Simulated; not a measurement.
**CH2AlN (SMILES N#[C][AlH2]): the energy, rung by rung**

CH2AlN has 5 atoms, charge 0, and is taken as a singlet. SMILES: `N#[C][AlH2]`. The shape is that of a PBE0-D4/def2-TZVP optimisation.

```xyz
5

N     1.3823   -1.3460    1.3942
C     0.7142   -0.6980    0.7118
Al   -0.4072    0.3900   -0.4346
H    -1.6297   -0.3229   -1.1202
H    -0.0097    1.9032   -0.5926
```

Quantity: the energy change with the C2–Al3 bond stretched from 1.938 to 3.876 Å, in eV. The values are calculated.

```tsv
level	kind	program	value (eV)	CPU time (all runs)
HF/STO-3G (restricted)	Hartree–Fock	unnamed code	7.68	0.21 s
SVWN5/STO-3G (restricted)	LDA	unnamed code	6.09	1.5 s
revPBE/STO-3G (restricted)	GGA	unnamed code	5.67	2.3 s
r2SCAN/STO-3G (restricted)	meta-GGA	unnamed code	6.08	5.6 s
BHLYP/STO-3G (restricted)	global hybrid	unnamed code	7.01	2.1 s
HSE06/STO-3G (restricted)	range-separated hybrid	unnamed code	6.46	2.8 s
B2PLYP/STO-3G (restricted)	double hybrid	unnamed code	6.52	3.1 s
MP2/STO-3G (restricted)	perturbation theory	unnamed code	7.54	0.27 s
BCCD(T)/STO-3G (restricted)	coupled cluster or CI	unnamed code	6.40	0.41 s
CCSDT(Q)/STO-3G (restricted)	coupled cluster or CI	unnamed code	6.26	1.2 s
```

The first shape isn't each level's own minimum. The values span 5.67 to 7.68 eV. All rows use very small basis sets, so none should be taken for the real molecule's value. Times are those of the runs behind each value, whatever else they computed, on shared processors: orders of magnitude only.

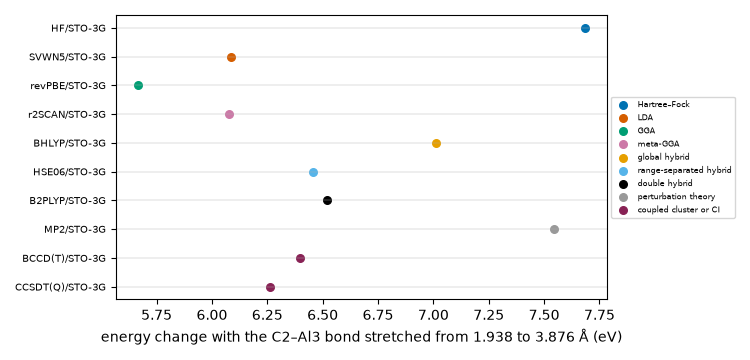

The values of the table, level by level.

Hardware used for the timed runs behind this: one thread of Arm Neoverse V1. The hosts were shared, and the program was a development build.
